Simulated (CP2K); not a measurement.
# Methyl isothiocyanate: bond lengths and angles

Methyl isothiocyanate (C₂H₃NS), its geometry optimised with PBE in CP2K. Hydrogen atoms carry no label.

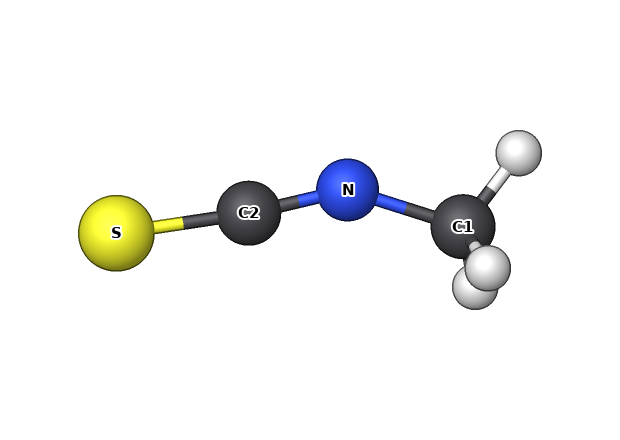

All atoms other than hydrogen lie in one plane, to within 0.01 Å. Among the bonds without hydrogen the shortest is an N–C bond with 1.201 Å, the longest a C–S bond with 1.584 Å.

| bond | length (Å) |
| --- | --- |
| C1–N | 1.427 |
| N–C2 | 1.201 |
| C2–S | 1.584 |

| angle | degrees |
| --- | --- |
| C1–N–C2 | 149.0 |
| N–C2–S | 175.4 |

Cost of the run (CP2K, relaxation, PBE, C2H3NS, 7 atoms, basis TZV2P-MOLOPT): 3.4 min of wall time on 2 threads of Arm Neoverse V2, shared host.
